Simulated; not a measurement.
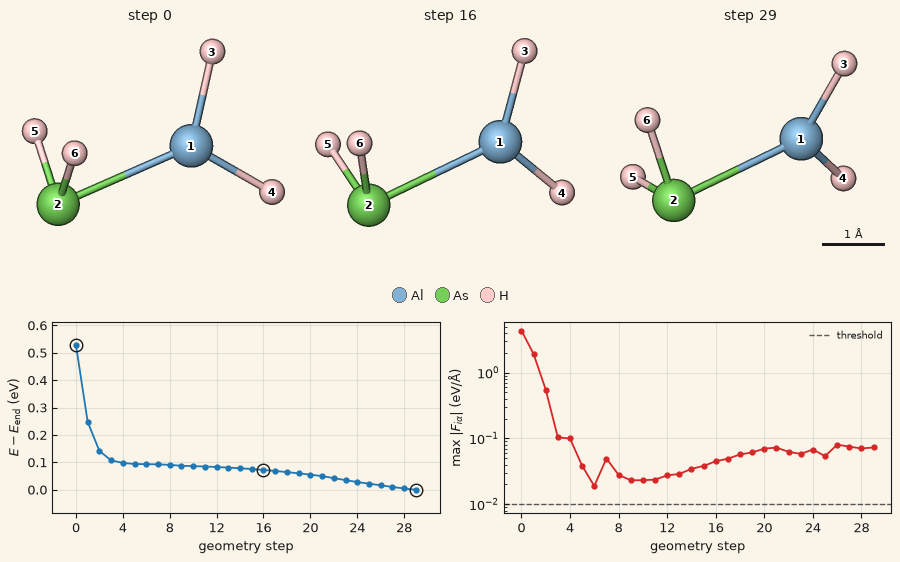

Frames of a relaxation of AlAsH$_{4}$, marked on the history of the run. A ball-and-stick model, seen at a tilt.

Method: RKS PBE0-D4/def2-TZVP.

The input:
```yaml
crystal:
  periodic: [false, false, false]
  atoms:
    - {symbol: Al, position_ang: [-0.261895, -0.801773, -0.121859]}
    - {symbol: As, position_ang: [-0.321145, 1.590396, -0.335817]}
    - {symbol: H, position_ang: [0.887235, -1.550830, 0.673560]}
    - {symbol: H, position_ang: [-1.325028, -1.886780, -0.697737]}
    - {symbol: H, position_ang: [1.001440, 1.360425, -0.561272]}
    - {symbol: H, position_ang: [0.026419, 1.435316, 1.160040]}
basis:
  gaussian: {orbitals: def2-TZVP}
hamiltonian: {xc: pbe0, dispersion: d4}
relax: {f_tol: 0.01, max_steps: 30, max_displacement: 0.05}
```

Launched with:
```bash
dft run in.yaml --threads 2 --pin off --events-out ev --progress --plain --max-ram 3481MiB
```

### What happens along the run?

The relaxation stopped without meeting its thresholds, so the last structure isn't shown to be converged. It used up its limit of 30 steps. Over 29 geometry steps the energy falls by 0.529 eV. The largest force component goes from 4.4 to 0.073 eV/Å. The largest move after the best rigid fit is that of H5, 0.81 Å. Largest moves by element: H 0.81 Å, As 0.49 Å, Al 0.22 Å. Some distances before and after: As2–H5 1.361 → 1.529 Å, Al1–H4 1.625 → 1.589 Å, Al1–As2 2.402 → 2.431 Å, As2–H6 1.544 → 1.524 Å. Among the angles between lasting bonds that change: Al1–As2–H6 78.9° → 92.1°, H3–Al1–H4 109.7° → 120.3°, As2–Al1–H4 128.1° → 118.0°. Among other motions, groups turn about Al1–As2 by about 75°. Cost: 3.2 min on 2 threads of Intel Xeon @ 2.50GHz, on a shared host. From step 0 to 16: H5 moves most (0.33 Å), energy −0.456 eV. From step 16 to 29: H5 moves most (0.54 Å), energy −0.072 eV.

```tsv
step	E − E(0), eV	largest force component, eV/Å
0	0.0000	4.3584
1	-0.2807	1.9234
2	-0.3867	0.5541
3	-0.4212	0.1038
4	-0.4304	0.0999
5	-0.4344	0.0385
6	-0.4350	0.0189
7	-0.4356	0.0496
8	-0.4377	0.0280
9	-0.4408	0.0232
10	-0.4421	0.0232
11	-0.4436	0.0237
12	-0.4454	0.0275
13	-0.4475	0.0289
14	-0.4499	0.0346
15	-0.4528	0.0382
16	-0.4561	0.0451
17	-0.4598	0.0492
18	-0.4639	0.0573
19	-0.4685	0.0612
20	-0.4734	0.0701
21	-0.4785	0.0726
22	-0.4859	0.0626
23	-0.4932	0.0583
24	-0.5002	0.0680
25	-0.5062	0.0539
26	-0.5120	0.0805
27	-0.5182	0.0750
28	-0.5237	0.0705
29	-0.5286	0.0730
```
